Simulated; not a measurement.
# Cs$_{4}$Sr$_{2}$Gd$_{2}$S$_{7}$: geometry relaxation (part 1 of 3)

Cs$_{4}$Sr$_{2}$Gd$_{2}$S$_{7}$ (defect cell, 15 atoms in the cell), computed with DFT, PBEsol, plane waves, PAW, spin-polarised.

Figures and captions count atoms from 1; the log counts them from 0 in places.

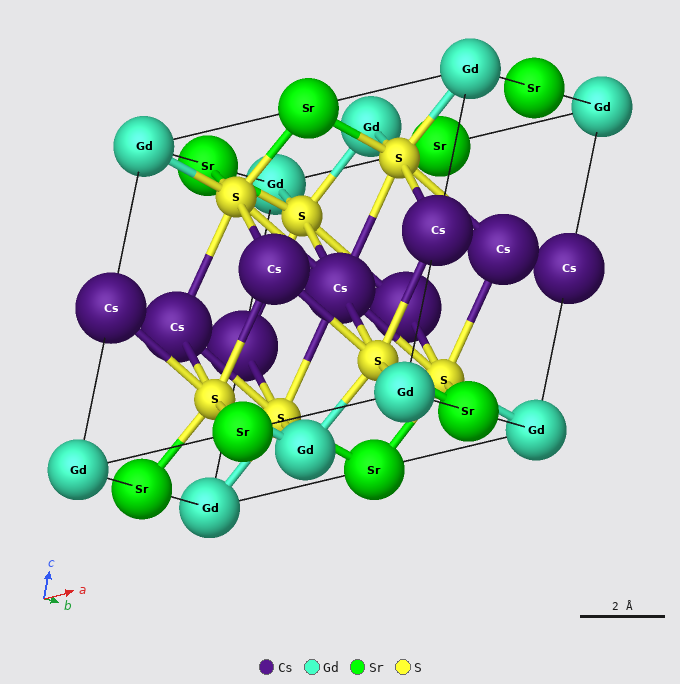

**Figure 1.** The structure as given in the input (ball-and-stick view of the cell of the calculation, seen at an oblique angle). An atom can appear more than once, as a periodic image.

## Input file
```yaml
crystal:
  lattice:
    - [4.0814728663, 7.0693183742, 0.0]
    - [-4.0814728663, 7.0693183742, 0.0]
    - [0.0, 4.7128789161, 7.9237106215]
  atoms:
    - { symbol: Cs, position: [0.5, 0.5, 0.5] }
    - { symbol: Cs, position: [0.5, 1.0, 0.5] }
    - { symbol: Cs, position: [1.0, 0.5, 0.5] }
    - { symbol: Cs, position: [0.0, 0.0, 0.5] }
    - { symbol: Gd, position: [1.0, 1.0, 0.0], spin: 7.58 }
    - { symbol: Sr, position: [-0.0058833564, 0.4996900056, 0.0005464675] }
    - { symbol: Sr, position: [0.5062040946, -0.0026480147, -0.0042783241] }
    - { symbol: Gd, position: [0.4934902798, 0.5009529618, 0.0018396552], spin: 7.58 }
    - { symbol: S, position: [0.7280926147, 0.2280926147, 0.8157221558] }
    - { symbol: S, position: [0.2280926147, 0.7280926147, 0.8157221558] }
    - { symbol: S, position: [0.2280926147, 0.2280926147, 0.8157221558] }
    - { symbol: S, position: [0.2719073853, 0.2719073853, 0.1842778442] }
    - { symbol: S, position: [0.2719073853, 0.7719073853, 0.1842778442] }
    - { symbol: S, position: [0.7719073853, 0.2719073853, 0.1842778442] }
    - { symbol: S, position: [0.7719073853, 0.7719073853, 0.1842778442] }
  host:
    lattice:
      - [2.0407364332, 1.178219729, 7.9237106215]
      - [-2.0407364332, 1.178219729, 7.9237106215]
      - [0.0, -2.3564394581, 7.9237106215]
    atoms:
      - { symbol: Cs, position: [0.5, 0.5, 0.5] }
      - { symbol: Gd, position: [0.0, 0.0, 0.0] }
      - { symbol: S, position: [0.2719073853, 0.2719073853, 0.2719073853] }
      - { symbol: S, position: [0.7280926147, 0.7280926147, 0.7280926147] }
basis:
  ecutwfc: 420
  xc_grid: 2
kpoints:
  mp_grid: { grid: [2, 2, 2], shift: [0.0, 0.0, 0.0] }
hamiltonian:
  xc: pbesol
scf:
  occupations: { method: cold, width: 0.15 }
  lower_state_search: "off"
output:
  forces: true
  eigenvalues: true
magnetization:
  spin_polarized: true
relax:
  adjacent_minimum: "off"
  f_tol: 0.03
  max_steps: 40
```

Machine: 8 threads of Arm Neoverse V1, 24 GiB of memory available, shared host.

Launch command:
```bash
dft run input.yaml --threads 8 --pin off --max-ram 14336MiB --backend cpu --events-out ev --progress --plain --runs-dir out
```

## What the program printed
```
Engine: dft, aarch64-unknown-linux-gnu
Pseudopotentials: kind: paw
Pseudopotential: Cs, paw, valence charge 9, recommended cutoff 420 eV (normal), Cs.paw
Pseudopotential: Gd, paw, valence charge 18, recommended cutoff 420 eV (normal), Gd.paw
Pseudopotential: Sr, paw, valence charge 10, recommended cutoff 420 eV (normal), Sr.paw
Pseudopotential: S, paw, valence charge 6, recommended cutoff 420 eV (normal), S.paw
Functional definition: PBEsol
  exchange = pbesol_x
  correlation = pbesol_c
Crystal: 15 atoms, lattice volume = 457.249 Å³
Basis set: ecut = 420 eV, 8985 PW (Γ), exchange–correlation on 120×120×128 points (8 copies of the dense FFT grid, shifted against one another)
Bands: 90, of which v1, the nominal top of the filled ones, is band 67 counted from 1 (66 counted from 0)
Symmetry: 1 space group operations
Space group: P1 (ITA 1), of the structure as read, at distance tolerance 7.7e-5 Å
Magnetic group: BNS 1.1 (UNI 1), of the structure as read, at distance tolerance 7.7e-5 Å
k-points: 8
Non-local potential: Cs, projectors of the file, l = 0: 3, l = 1: 2, l = 2: 2, l = 3: 2
Non-local potential: Gd, projectors of the file, l = 0: 3, l = 1: 2, l = 2: 2, l = 3: 3
Non-local potential: Sr, projectors of the file, l = 0: 3, l = 1: 2, l = 2: 2
Non-local potential: S, projectors of the file, l = 0: 2, l = 1: 2, l = 2: 2
PAW form: soft (Blöchl's): semilocal exchange-correlation on the pseudo side does not see the compensation charge
PAW frozen core: Cs, regenerated for the run's functional, and the local potential with it (the file was generated under x = pbe(κ = 0.804, μ = 0.2195149727645171), c = pbe(β = 0.06672455060314922))
PAW frozen core: Gd, regenerated for the run's functional, and the local potential with it (the file was generated under x = pbe(κ = 0.804, μ = 0.2195149727645171), c = pbe(β = 0.06672455060314922))
PAW frozen core: Sr, regenerated for the run's functional, and the local potential with it (the file was generated under x = pbe(κ = 0.804, μ = 0.2195149727645171), c = pbe(β = 0.06672455060314922))
PAW frozen core: S, regenerated for the run's functional, and the local potential with it (the file was generated under x = pbe(κ = 0.804, μ = 0.2195149727645171), c = pbe(β = 0.06672455060314922))
PAW one-centre angular grid: Cs, 194 points (default); XC on 64 Gauss nodes
PAW one-centre angular grid: Gd, 590 points (default); XC on 64 Gauss nodes
PAW one-centre angular grid: Sr, 110 points (default); XC on 64 Gauss nodes
PAW one-centre angular grid: S, 110 points (default); XC on 64 Gauss nodes
Initial density: superposition of atomic densities (chi_scale 0.1, normalization cell, long waves kept (reshape's long-wave potential 0.11 eV rms))
Starting moments: Σ|m| = 15.16 μB on 2 of 15 sites
Initial wavefunctions: pseudopotential atomic-orbital guess
Functional: x = pbesol(κ = 0.804, μ = 0.12345679012345678), c = pbesol(β = 0.046)
iter 1 solved again at ethr=2.74e-3 eV; its pass at ethr=3.10e-3 eV (dr2=3.68e0 eV) is discarded
SCF iter   1: F=—  HF=-53997.276082 eV  |F-HF|=—  |Δ(HF+E_count)|=         —  Δρ=9.61e-2 (↑8.86e-2 ↓9.61e-2)  dr2=3.73e0  dr2_m=3.52e1  M=14.000 μB ∫|m|=14.622 μB  β_m=1.00  ethr=2.74e-3  ⟨swp⟩=1.0  Hψ=9238  notcnv=0
preconditioner: auto → Resta (q_TF=auto, 2.224 Å⁻¹)  ε∞=4.6  [insulator: Δε(μ)=0.968 eV  Ē_g=9.690 eV  σ=0.150 eV  W_gap=1.00  n_scr=88 (ndim 8)  ℏωp=18.4 eV  f_vac=0.000  D(μ)=0.00/eV (n_scr^D=0)  ε∞_Penn≈4.6]
spin=Collinear: Resta preconditioning applied to the charge; magnetization (m = ρ↑ − ρ↓) channel mixes plain (no charge-response kernel on spin).
SCF iter   2: F=—  HF=-53991.466220 eV  |F-HF|=—  |Δ(HF+E_count)|=    5.81e0  S|Δr|=   1.79e-3  Δρ=1.11e-2 (↑9.55e-3 ↓1.11e-2)  dr2=2.10e0  dr2_m=1.54e-1  M=14.000 μB ∫|m|=14.119 μB  β_m=0.30  ethr=2.74e-3  ⟨swp⟩=3.4  Hψ=3588  notcnv=0  defer=61
SCF iter   3: F=—  HF=-53997.342040 eV  |F-HF|=—  |Δ(HF+E_count)|=    5.87e0  S|Δr|=   1.91e-3  Δρ=9.19e-3 (↑4.64e-3 ↓9.19e-3)  dr2=5.01e-1  dr2_m=1.62e-1  M=14.000 μB ∫|m|=14.238 μB  β_m=1.00  ethr=1.57e-3  ⟨swp⟩=3.0  Hψ=2926  notcnv=0  defer=182
SCF iter   4: F=—  HF=-53999.373408 eV  |F-HF|=—  |Δ(HF+E_count)|=    2.03e0  S|Δr|=   9.72e-6  Δρ=2.41e-3 (↑2.41e-3 ↓2.23e-3)  dr2=2.04e-1  dr2_m=3.42e-4  M=14.000 μB ∫|m|=14.153 μB  β_m=0.30  ethr=3.74e-4  ⟨swp⟩=2.1  Hψ=2100  notcnv=0  defer=191
SCF iter   5: F=—  HF=-54000.827451 eV  |F-HF|=—  |Δ(HF+E_count)|=    1.45e0  S|Δr|=   1.17e-4  Δρ=1.43e-3 (↑8.69e-4 ↓1.43e-3)  dr2=3.33e-2  dr2_m=1.31e-3  M=14.000 μB ∫|m|=14.129 μB  β_m=0.30  ethr=1.52e-4  ⟨swp⟩=2.1  Hψ=2650  notcnv=0  defer=183
SCF iter   6: F=—  HF=-54001.523916 eV  |F-HF|=—  |Δ(HF+E_count)|=   6.96e-1  S|Δr|=   3.88e-5  Δρ=7.30e-4 (↑6.91e-4 ↓7.30e-4)  dr2=8.91e-3  dr2_m=9.53e-4  M=14.000 μB ∫|m|=14.141 μB  β_m=1.00  ethr=2.49e-5  ⟨swp⟩=2.0  Hψ=2104  notcnv=0  defer=183
SCF iter   7: F=—  HF=-54001.868152 eV  |F-HF|=—  |Δ(HF+E_count)|=   3.44e-1  S|Δr|=   3.94e-5  Δρ=3.75e-4 (↑3.18e-4 ↓3.75e-4)  dr2=2.58e-3  dr2_m=1.23e-4  M=14.000 μB ∫|m|=14.144 μB  β_m=1.00  ethr=6.65e-6  ⟨swp⟩=2.0  Hψ=2576  notcnv=0  defer=183
SCF iter   8: F=—  HF=-54002.031763 eV  |F-HF|=—  |Δ(HF+E_count)|=   1.64e-1  S|Δr|=   1.71e-5  Δρ=2.00e-4 (↑1.53e-4 ↓2.00e-4)  dr2=5.20e-4  dr2_m=3.29e-5  M=14.000 μB ∫|m|=14.140 μB  β_m=0.30  ethr=1.92e-6  ⟨swp⟩=2.0  Hψ=2373  notcnv=0  defer=183
SCF iter   9: F=—  HF=-54002.115574 eV  |F-HF|=—  |Δ(HF+E_count)|=   8.38e-2  S|Δr|=   6.82e-6  Δρ=1.40e-4 (↑1.16e-4 ↓1.40e-4)  dr2=1.00e-4  dr2_m=4.77e-5  M=14.000 μB ∫|m|=14.142 μB  β_m=1.00  ethr=3.88e-7  ⟨swp⟩=2.0  Hψ=2489  notcnv=0  defer=186
SCF iter  10: F=—  HF=-54002.158079 eV  |F-HF|=—  |Δ(HF+E_count)|=   4.25e-2  S|Δr|=   2.23e-6  Δρ=1.02e-4 (↑9.84e-5 ↓1.02e-4)  dr2=1.54e-4  dr2_m=7.24e-6  M=14.000 μB ∫|m|=14.146 μB  β_m=1.00  ethr=7.49e-8  ⟨swp⟩=2.0  Hψ=2449  notcnv=0  defer=186
SCF iter  11: F=—  HF=-54002.178769 eV  |F-HF|=—  |Δ(HF+E_count)|=   2.07e-2  S|Δr|=   1.01e-6  Δρ=5.56e-5 (↑5.56e-5 ↓3.48e-5)  dr2=1.73e-5  dr2_m=4.10e-6  M=14.000 μB ∫|m|=14.147 μB  β_m=0.30  ethr=7.49e-8  ⟨swp⟩=2.0  Hψ=2356  notcnv=0  defer=186
Mixer restart at iter 11: flushing history
spin-set hold released at iteration 11 (settled: charge residual and site-moment steps within their bounds): the magnetisation degrees of freedom join the quasi-Newton model from the next iteration; the mixer history was flushed
SCF iter  12: F=—  HF=-54002.189152 eV  |F-HF|=—  |Δ(HF+E_count)|=   1.04e-2  S|Δr|=   2.68e-7  Δρ=4.82e-5 (↑4.82e-5 ↓4.16e-5)  dr2=1.05e-5  dr2_m=6.04e-6  M=14.000 μB ∫|m|=14.148 μB  β_m=0.65  ethr=1.29e-8  ⟨swp⟩=2.1  Hψ=2361  notcnv=0  defer=186
SCF iter  13: F=—  HF=-54002.199658 eV  |F-HF|=—  |Δ(HF+E_count)|=   1.05e-2  S|Δr|=   1.46e-7  Δρ=8.30e-5 (↑8.30e-5 ↓7.34e-5)  dr2=1.12e-4  dr2_m=3.02e-6  M=14.000 μB ∫|m|=14.151 μB  β_m=0.62  ethr=7.87e-9  ⟨swp⟩=3.0  Hψ=3269  notcnv=0  defer=186
SCF iter  14: F=—  HF=-54002.199645 eV  |F-HF|=—  |Δ(HF+E_count)|=   1.32e-5  S|Δr|=   8.86e-8  Δρ=5.29e-5 (↑1.52e-5 ↓5.29e-5)  dr2=2.79e-5  dr2_m=1.90e-6  M=14.000 μB ∫|m|=14.149 μB  β_m=0.53  ethr=7.87e-9  ⟨swp⟩=3.0  Hψ=2649  notcnv=0  defer=186
SCF iter  15: F=-54002.199628 eV  HF=-54002.199632 eV  |F-HF|=4.42e-6  |Δ(HF+E_count)|=   1.28e-5  S|Δr|=   1.24e-7  Δρ=1.84e-5 (↑5.98e-6 ↓1.84e-5)  dr2=2.00e-6  dr2_m=4.47e-7  M=14.000 μB ∫|m|=14.149 μB  β_m=0.76  ethr=7.87e-9  ⟨swp⟩=15.9  Hψ=7906  notcnv=0
Mixer restart at iter 15: flushing history
SCF iter  16: F=—  HF=-54002.199647 eV  |F-HF|=—  |Δ(HF+E_count)|=         —  Δρ=1.18e-5 (↑5.73e-6 ↓1.18e-5)  dr2=1.75e-6  dr2_m=7.93e-8  M=14.000 μB ∫|m|=14.149 μB  β_m=0.76  ethr=1.49e-9  ⟨swp⟩=2.0  Hψ=2372  notcnv=0
SCF iter  17: F=-54002.199642 eV  HF=-54002.199648 eV  |F-HF|=6.11e-6  |Δ(HF+E_count)|=   7.93e-7  S|Δr|=   4.10e-9  Δρ=1.59e-5 (↑9.42e-6 ↓1.59e-5)  dr2=3.99e-6  dr2_m=5.66e-8  M=14.000 μB ∫|m|=14.150 μB  ethr=1.31e-9  ⟨swp⟩=5.8  Hψ=4955  notcnv=0
SCF 1 converged in 17 iterations: F = -54002.199642 eV  dr2 = 3.99e-6
  greatest PAW one-centre occupation: 0.999 electrons in one spin orbital (limit 2), on the Gd atom at site 7 (counted from 0), in its partial waves of l = 0
relax step   1: F+E_penalty+E_count = -54002.19964229 eV  Δ(F+E_penalty+E_count) = +0.000e0 eV  max|allowed force component| = 1.778e0 eV/Å  Δτ_max = 0.0000 Å  (17 SCF iters, dr2 threshold 2.25e-5 eV, accepted)
Initial density: handed on by an earlier stage of this run
Starting moments: Σ|m| = 15.16 μB on 2 of 15 sites; this step starts from the density that it was given
Initial wavefunctions: those handed on with the density
iter 1 solved again at ethr=1.97e-4 eV; its pass at ethr=3.10e-3 eV (dr2=2.64e-1 eV) is discarded
SCF iter   1: F=—  HF=-54000.829065 eV  |F-HF|=—  |Δ(HF+E_count)|=         —  Δρ=3.87e-2 (↑3.42e-2 ↓3.87e-2)  dr2=2.78e-1  dr2_m=5.53e0  M=14.000 μB ∫|m|=14.142 μB  β_m=0.30  ethr=1.97e-4  ⟨swp⟩=1.8  Hψ=5829  notcnv=0  defer=163
preconditioner: auto → Resta (q_TF=auto, 2.224 Å⁻¹)  ε∞=4.7  [insulator: Δε(μ)=1.438 eV  Ē_g=9.302 eV  σ=0.150 eV  W_gap=1.00  n_scr=88 (ndim 8)  ℏωp=17.9 eV  f_vac=0.046  D(μ)=0.00/eV (n_scr^D=0)  ε∞_Penn≈4.7]
spin=Collinear: Resta preconditioning applied to the charge; magnetization (m = ρ↑ − ρ↓) channel mixes plain (no charge-response kernel on spin).
SCF iter   2: F=—  HF=-54001.852954 eV  |F-HF|=—  |Δ(HF+E_count)|=    1.02e0  S|Δr|=    0.00e0  Δρ=2.81e-2 (↑2.48e-2 ↓2.81e-2)  dr2=1.19e-1  dr2_m=2.91e0  M=14.000 μB ∫|m|=14.139 μB  β_m=0.65  ethr=1.97e-4  ⟨swp⟩=2.0  Hψ=2328  notcnv=0  defer=163
SCF iter   3: F=—  HF=-54002.932347 eV  |F-HF|=—  |Δ(HF+E_count)|=    1.08e0  S|Δr|=    0.00e0  Δρ=6.31e-4 (↑6.31e-4 ↓4.34e-4)  dr2=2.50e-3  dr2_m=6.08e-4  M=14.000 μB ∫|m|=14.140 μB  β_m=0.73  ethr=8.85e-5  ⟨swp⟩=3.0  Hψ=3541  notcnv=0  defer=163
SCF iter   4: F=—  HF=-54002.933012 eV  |F-HF|=—  |Δ(HF+E_count)|=   6.65e-4  S|Δr|=  2.55e-10  Δρ=3.71e-4 (↑2.59e-4 ↓3.71e-4)  dr2=2.16e-3  dr2_m=6.43e-5  M=14.000 μB ∫|m|=14.139 μB  β_m=0.67  ethr=1.87e-6  ⟨swp⟩=2.0  Hψ=2752  notcnv=0  defer=190
SCF iter   5: F=—  HF=-54002.932514 eV  |F-HF|=—  |Δ(HF+E_count)|=   4.98e-4  S|Δr|=  2.55e-10  Δρ=1.72e-4 (↑1.46e-4 ↓1.72e-4)  dr2=5.56e-4  dr2_m=1.39e-5  M=14.000 μB ∫|m|=14.141 μB  β_m=0.61  ethr=1.61e-6  ⟨swp⟩=2.0  Hψ=2441  notcnv=0  defer=190
SCF iter   6: F=-54002.932426 eV  HF=-54002.932442 eV  |F-HF|=1.54e-5  |Δ(HF+E_count)|=   7.23e-5  S|Δr|=    0.00e0  Δρ=5.82e-5 (↑5.31e-5 ↓5.82e-5)  dr2=8.14e-5  dr2_m=1.91e-6  M=14.000 μB ∫|m|=14.141 μB  ethr=7.46e-8  ⟨swp⟩=14.3  Hψ=8673  notcnv=0
SCF 2 converged in 6 iterations: F = -54002.932426 eV  dr2 = 8.14e-5
relax step   2: F+E_penalty+E_count = -54002.93242628 eV  Δ(F+E_penalty+E_count) = -7.328e-1 eV  max|allowed force component| = 7.559e-1 eV/Å  Δτ_max = 0.1949 Å  (6 SCF iters, dr2 threshold 1.00e-4 eV, accepted)
```

Run time: the run behind this (15 atoms in its input) needed 44 s (wall time) on 8 threads of Arm Neoverse V1. The machine was shared, so the time is rough. The program was a development build.
